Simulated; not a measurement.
C4H13NSi (SMILES CN(C)[SiH](C)C)

```yaml
atoms:
  - { symbol: C, position_ang: [0.3685, -1.6455, 0.8553] }
  - { symbol: N, position_ang: [0.8404, -0.4710, 0.1683] }
  - { symbol: C, position_ang: [1.9529, -0.7361, -0.7079] }
  - { symbol: Si, position_ang: [-0.1674, 0.9063, -0.0946] }
  - { symbol: C, position_ang: [-1.3904, 0.7075, -1.5028] }
  - { symbol: C, position_ang: [-1.0995, 1.3157, 1.4726] }
  - { symbol: H, position_ang: [1.1748, -2.0968, 1.4483] }
  - { symbol: H, position_ang: [-0.0035, -2.4222, 0.1680] }
  - { symbol: H, position_ang: [-0.4409, -1.3938, 1.5435] }
  - { symbol: H, position_ang: [2.3031, 0.1901, -1.1697] }
  - { symbol: H, position_ang: [1.7027, -1.4427, -1.5154] }
  - { symbol: H, position_ang: [2.7934, -1.1667, -0.1478] }
  - { symbol: H, position_ang: [0.7643, 2.0153, -0.4536] }
  - { symbol: H, position_ang: [-0.8780, 0.4764, -2.4403] }
  - { symbol: H, position_ang: [-2.0984, -0.1011, -1.2994] }
  - { symbol: H, position_ang: [-1.9661, 1.6253, -1.6551] }
  - { symbol: H, position_ang: [-0.4232, 1.3985, 2.3262] }
  - { symbol: H, position_ang: [-1.8582, 0.5643, 1.7060] }
  - { symbol: H, position_ang: [-1.6162, 2.2722, 1.3551] }
```

Geometry: PBE0-D4/def2-TZVP.

Method: RKS PBE0-D4/def2-TZVPP.

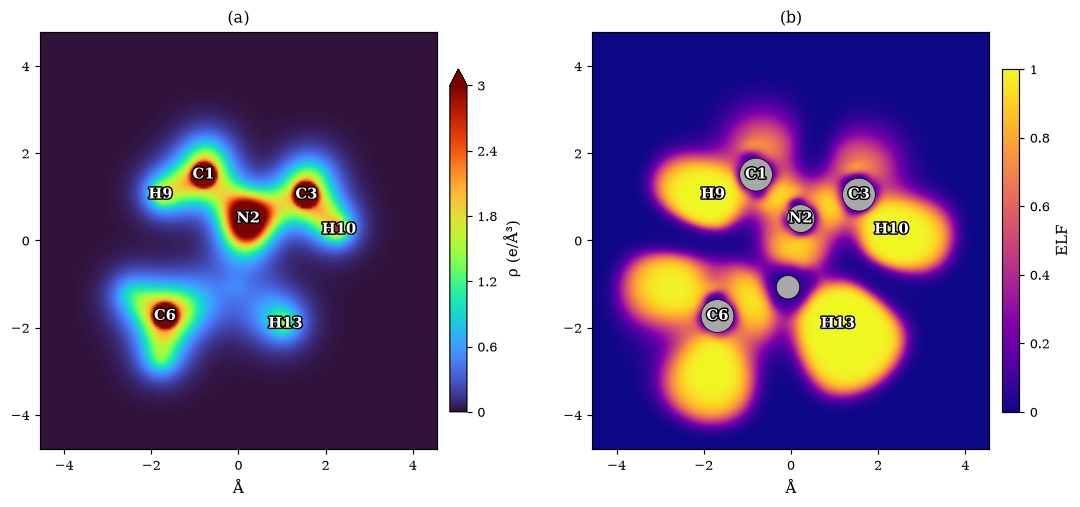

Figure 1. (a) total electron density; (b) ELF on the plane of atoms N2, C3 and H10. Grey discs cover the atomic cores in the ELF map.

Question: Interpret the plot.

Answer: The section cuts through C, N and H sites. C–N (1.44 Å): the density is about 2 e/Å³ at the midpoint; the ELF peaks at about 0.90 between the atoms (a shared electron pair). C–H (1.09 Å): ρ at the midpoint is about 2 e/Å³; the ELF climbs to about 1 towards the hydrogen, as it does in any bond to H: a covalent bond by its length.

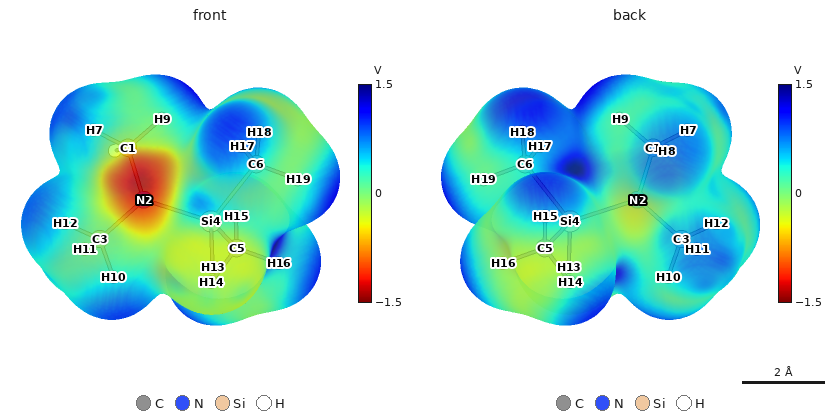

Figure 2. The molecular electrostatic potential painted on the density surface at 0.004 e/bohr³, seen from the front and from behind; red is negative and blue positive.

Question: Describe the electrostatic potential map.

Answer: The most negative region (about −1.2 V) lies over N2, the most positive (about +1.3 V) over Si4. N2 is a likely acceptor of a hydrogen bond.

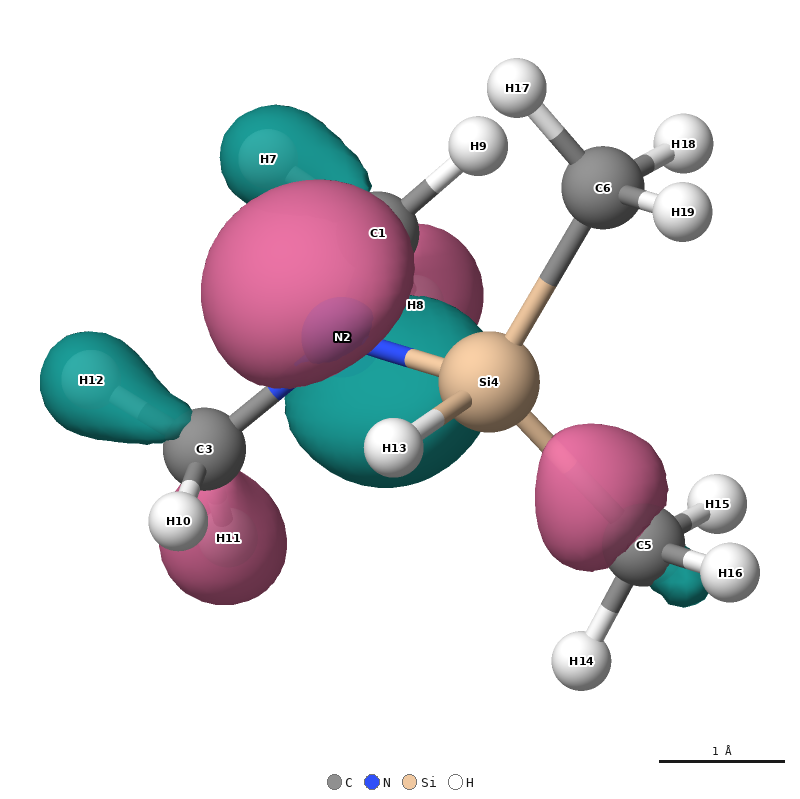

Figure 3. The HOMO at ±0.15 Å⁻³ᐟ² (teal and pink are the two phases), seen at a tilt.

Question: Describe this orbital and give its energy.

Answer: It lies mainly on N2 (about 50 %), Si4 (about 10 %), C1 (about 10 %) and C3 (about 5 %). Its energy is −6.10 eV.

The PBE0-D4/def2-TZVPP single point behind this (19 atoms in its input) took 11 s on one NVIDIA H100 GPU, with 2 threads of AMD EPYC 7R13. Command: `dft run in.yaml --threads 2 --pin off --events-out ev --progress --plain --max-ram 32768MiB --backend cuda --devices 0, --max-vram 18GiB`. The host and GPU were shared, so the time is rough. The program was a development build.
